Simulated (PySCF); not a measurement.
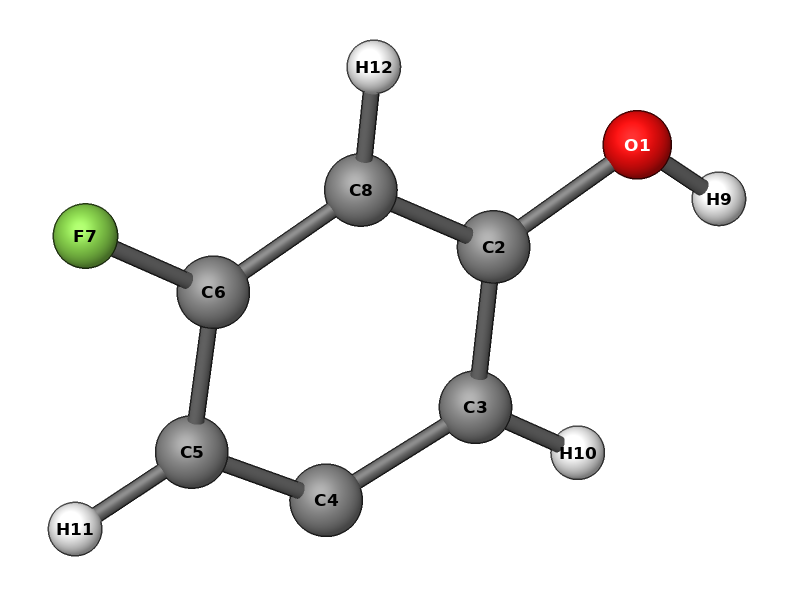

The questions are on Mulliken spin populations. State: neutral, doublet. The computed structure is the end point of a GFN2-xTB optimisation. No frequency run is at hand to confirm it as a minimum. Level of theory: UKS B3LYP, pcH-1 on C F H O, non-relativistic (PySCF 2.14.0).

List the Mulliken spin populations.

```json
{"atom": "O1", "value (e)": "0.01"}
{"atom": "C2", "value (e)": "0.06"}
{"atom": "C3", "value (e)": "−0.08"}
{"atom": "C4", "value (e)": "1.01"}
{"atom": "C5", "value (e)": "−0.08"}
{"atom": "C6", "value (e)": "0.06"}
{"atom": "F7", "value (e)": "0.01"}
{"atom": "C8", "value (e)": "−0.04"}
{"atom": "H9", "value (e)": "0.00"}
{"atom": "H10", "value (e)": "0.02"}
{"atom": "H11", "value (e)": "0.02"}
{"atom": "H12", "value (e)": "0.00"}
```

Mulliken values depend strongly on the basis set.

The PySCF run behind this (12 atoms in its input) took 48 s on one thread of Arm Neoverse V1, with a peak memory of 0.87 GiB. The host was shared, so the time is rough.
